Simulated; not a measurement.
# States layer by layer in Si/Pb(111)

The density of states of Si/Pb(111), projected onto the atoms of each layer (PBE, 5 × 5 k-points in the plane). Symbols along the top name the layers, the dashed line is the Fermi level. The brightest or darkest 1 % of values share one colour.

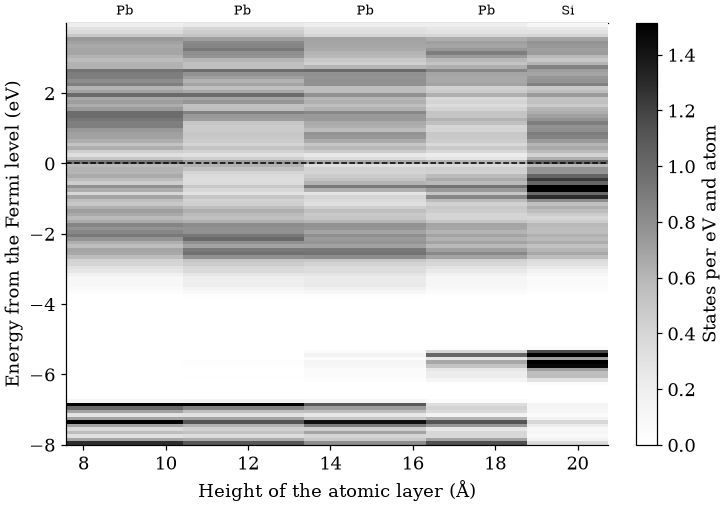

Within 1 eV of the Fermi level the Si layer at 19.8 Å has the most states, 0.93 per eV and atom, and the Pb layer at 11.9 Å the fewest, 0.46. There is one Si atom to 21.2 Å² of surface. Si sits on the upper face alone, in fcc hollows; whether it would rather sit elsewhere isn't told here. The lower face is bare. Spin–orbit coupling is left out.

Values given without a source come from calculations.

The run (relaxation of atoms and DOS, PBE, SiPb8, 18 atoms, k-mesh 5×5×1, cutoff 420 eV) took 7.4 min on 4 threads of Arm Neoverse V1, shared host.
